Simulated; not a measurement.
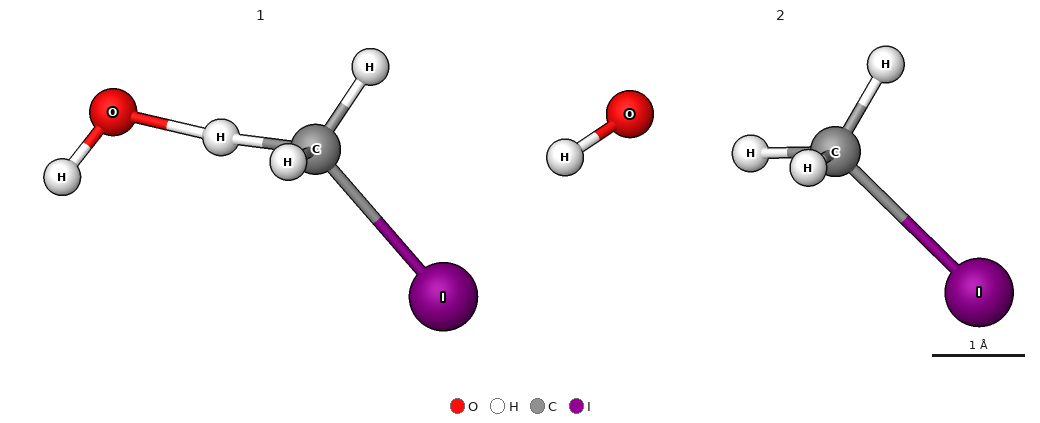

Two geometries of CH₄IO (charge −1) (coarse preliminary run), drawn at one scale. One is the start of a relaxation, the other its converged end. Style: ball-and-stick. Shown from a free direction.

Computed with RKS PBE-D4/def2-SVPD. Set-up: force threshold 0.03 eV/Å; at most 250 steps.

Question: Which geometry has the lower energy?

Answer: Structure 2 is the relaxed one. The atom that moves furthest after the best rigid fit is an H atom (0.29 Å). By element the largest moves are H 0.29 Å, I 0.19 Å, O 0.10 Å, C 0.03 Å. Some distances before and after: H–O 1.365 → 1.559 Å, C–H 1.279 → 1.188 Å, C–I 2.185 → 2.241 Å, C–H 1.090 → 1.108 Å. Among the angles between lasting bonds that change: I–C–H 119.2° → 116.2°, H–C–H 109.5° → 111.9°, H–C–H 110.0° → 112.2°. Over 11 geometry steps the energy falls by 1.32 kcal/mol. The largest force component goes from 0.63 to 0.028 eV/Å. The forces were under the threshold at step 9 (counted from 0), but the run went on from there.

Timing: the run behind this (7 atoms in its input) took 13 s (wall time) on 4 threads of Arm Neoverse V1. Launch command: `dft run in.yaml --threads 4 --pin off --events-out ev --progress --plain --max-ram 9574MiB`. The host was shared, and the program was a development build.
